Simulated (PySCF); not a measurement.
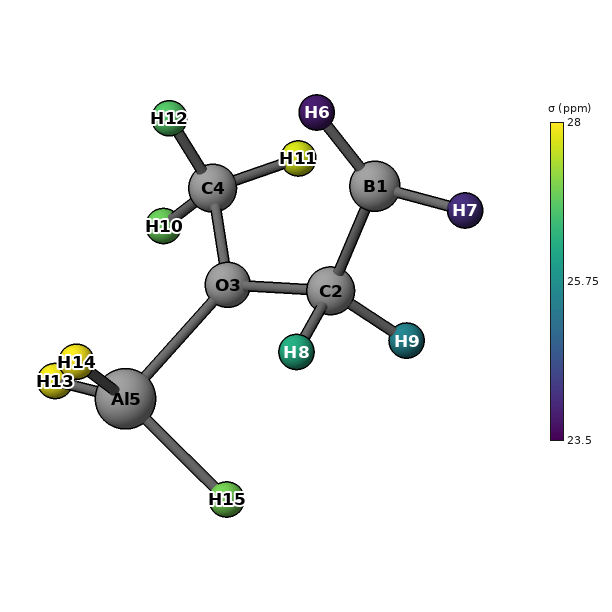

Atoms are coloured by their isotropic NMR shieldings (H only, the others grey). Geometry: a frame of a GFN2-xTB molecular-dynamics simulation, not a minimum. Level of theory: GIAO PBE0/pcSseg-1 NMR shielding, non-relativistic, gas phase (PySCF 2.14.0).

Q: Which H atom is the most shielded (lowest chemical shift)?

A: H14 (27.94 ppm).

Q: Which H atom is the least shielded (highest chemical shift)?

A: H6 (23.86 ppm).

Q: How wide is the range of H shifts?

A: 4.08 ppm.

List the isotropic NMR shieldings of the H atoms.

```json
{"atom": "H6", "σ (ppm)": "23.86"}
{"atom": "H7", "σ (ppm)": "24.13"}
{"atom": "H8", "σ (ppm)": "26.28"}
{"atom": "H9", "σ (ppm)": "25.53"}
{"atom": "H10", "σ (ppm)": "26.97"}
{"atom": "H11", "σ (ppm)": "27.70"}
{"atom": "H12", "σ (ppm)": "26.80"}
{"atom": "H13", "σ (ppm)": "27.91"}
{"atom": "H14", "σ (ppm)": "27.94"}
{"atom": "H15", "σ (ppm)": "27.06"}
```

The PBE0/pcSseg-1 NMR shielding run behind this (15 atoms in its input) needed 38 s of wall time on one thread (processor not recorded).
